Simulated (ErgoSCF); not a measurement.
# One shape, several levels: BCl (SMILES [B]Cl)

Aim: a comparison of 4 runs (HF/3-21G, B3LYP/STO-3G, BHLYP/6-31++G, BP86/cc-pVDZ) of BCl. 

The calculation is run with ErgoSCF 3.8.

10 further runs of the same task are left out: 2 that didn't finish, 8 set aside as unsound or not needed.

## Step 1: The molecule

The species is BCl (2 atoms), meant as a singlet with charge 0. SMILES: `[B]Cl`. The shape is that of a GFN2-xTB optimisation.

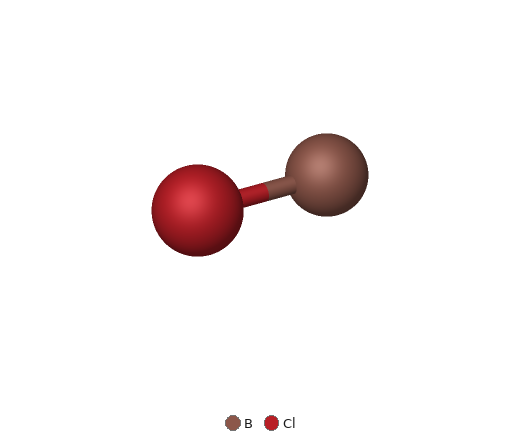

Viewed from a chosen angle; boron brown, chlorine red.

## Step 2: The energy at HF/3-21G (run 1)

Input file input.xyz:

```xyz
2

B      0.000000     0.000000     0.000000
Cl     0.000000     0.000000     1.578530
```

Input file ergo.in:

```
# BCl
set_nthreads("env")
molecule "input.xyz"
tmpdir = "."
scf.output_mulliken_pop = 1
scf.max_number_of_iterations = 120
scf.use_diagonalization = 1
basis = "3-21G"
run "HF"
```

The basis set 3-21G is read from a file made from the Basis Set Exchange's data (not shown).

On the command line:

```bash
ergo < ergo.in
```

The program printed:

```text
[...]
INSC SCF_general constructor, number of basis functions: 22
[...]
INSC Energy   1 =       -328.04259506527
[...]
INDE E_LUMO =          0.08940189284
[...]
INSC Energy  16 =       -481.75402827885  ( diff      0.000000000000000 )
[...]
RESC CONVERGED after  16 iterations.
RESC FINAL ENERGY:       -481.75402827885
[...]
INSC SCF: dipole_moment_x [atomic units] =       0.00000000
INSC SCF: dipole_moment_y [atomic units] =       0.00000000
INSC SCF: dipole_moment_z [atomic units] =       0.48159422
[...]
```

Run time: 1.1 s. Hardware: 1 thread of Arm Neoverse N1, shared host; peak memory 0.26 GiB.

## Step 3: A single-point energy at B3LYP/STO-3G (run 2)

input.xyz is that of step 2.

Input file job.ego:

```
set_nthreads(1)
scf.use_diagonalization = 1
charge = 0
scf.max_number_of_iterations = 120
XC.angint = 41
XC.sparse_mode = 0
basis = "STO-3G"
scf.output_mulliken_pop = 1
XC.radint = 1e-11
spin_polarization = 0
tmpdir = "."
molecule "input.xyz"
run "B3LYP-G"
```

The basis set STO-3G is read from a file made from the Basis Set Exchange's data (not shown).

On the command line:

```bash
ergo < job.ego
```

The program printed:

```text
[...]
INDF Weighted mixed functional:
[...]
INSC Energy   1 =       -436.97497896042
[...]
INDE E_LUMO =          0.06508533022
[...]
INSC Energy  13 =       -479.58552777041  ( diff     -0.000000000005002 )
[...]
RESC CONVERGED after  13 iterations.
RESC FINAL ENERGY:       -479.58552777041
[...]
INSC SCF: dipole_moment_x [atomic units] =      -0.00000000
INSC SCF: dipole_moment_y [atomic units] =      -0.00000000
INSC SCF: dipole_moment_z [atomic units] =       0.37565139
[...]
```

It took 1.7 s on 1 thread of Arm Neoverse N1, shared host; peak memory 0.26 GiB.

## Step 4: The energy at BHLYP/6-31++G (run 3)

Input file ergo.in:

```
set_nthreads(1)
molecule_inline
B    0.00000000   0.00000000   0.00000000
Cl   0.00000000   0.00000000   2.98298938
EOF
charge = 0
basis = "6-31++G"
tmpdir = "."
spin_polarization = 0
scf.max_number_of_iterations = 100
scf.output_mulliken_pop = 1
scf.use_diagonalization = 1
XC.type = "LMG"
run "BHandHLYP"
```

On the command line:

```bash
ergo < ergo.in
```

The program printed:

```text
[...]
INDF Weighted mixed functional:
[...]
INSC Energy   1 =       -262.71151208805
[...]
INDE E_LUMO =         -0.01910811310
[...]
INSC Energy  15 =       -484.90363220406  ( diff     -0.000000000001592 )
[...]
RESC CONVERGED after  15 iterations.
RESC FINAL ENERGY:       -484.90363220406
[...]
INSC SCF: dipole_moment_x [atomic units] =      -0.00000000
INSC SCF: dipole_moment_y [atomic units] =       0.00000000
INSC SCF: dipole_moment_z [atomic units] =       0.66669155
[...]
```

Run time: 3.3 s. Hardware: 1 thread of Arm Neoverse N1, shared host; peak memory 0.26 GiB.

## Step 5: A single-point energy at BP86/cc-pVDZ (run 4)

input.xyz is that of step 3.

Input file run.inp:

```
set_nthreads(1)
molecule "input.xyz"
XC.angint = 41
scf.max_number_of_iterations = 120
XC.sparse_mode = 0
scf.use_diagonalization = 1
basis = "cc-pVDZ"
XC.radint = 1e-11
scf.output_mulliken_pop = 1
tmpdir = "."
spin_polarization = 0
run "BP86"
```

The basis set cc-pVDZ is read from a file made from the Basis Set Exchange's data (not shown).

On the command line:

```bash
ergo < run.inp
```

The program printed:

```text
[...]
INDF Weighted mixed functional:
[...]
INSC Energy   1 =       -248.80524677208
[...]
INDE E_LUMO =         -0.08749540195
[...]
INSC Energy  28 =       -485.01071902119  ( diff      0.000000000000455 )
[...]
RESC CONVERGED after  28 iterations.
RESC FINAL ENERGY:       -485.01071902119
[...]
INSC SCF: dipole_moment_x [atomic units] =      -0.00000000
INSC SCF: dipole_moment_y [atomic units] =       0.00000000
INSC SCF: dipole_moment_z [atomic units] =       1.01400312
[...]
```

Wall time 11 s (1 thread of Arm Neoverse N1, shared host); peak memory 0.26 GiB.

## Step 6: All runs side by side

| run | level | integration grid | radint | energy (Eh) | dipole moment (D) | wall time |
| --- | --- | --- | --- | --- | --- | --- |
| 1 | HF/3-21G | – | – | -481.754028 | 1.22 | 1.1 s |
| 2 | B3LYP/STO-3G | Turbo | 1e-11 | -479.585528 | 0.95 | 1.7 s |
| 3 | BHLYP/6-31++G | LMG | – | -484.903632 | 1.69 | 3.3 s |
| 4 | BP86/cc-pVDZ | Turbo | 1e-11 | -485.010719 | 2.58 | 11 s |

## Step 7: Summary of results

| quantity | value |
| --- | --- |
| run 4: total energy | -485.01072 Eh |
| run 4: dipole moment | 2.58 D |

The dipole moment (its size) runs from 0.95 D (B3LYP/STO-3G) to 2.58 D (BP86/cc-pVDZ). The two ends differ in method and basis. Totals of different functionals can't be ranked against each other. In run 2 the basis is minimal, so the values are rough. All runs together took 17 s, the longest 11 s.
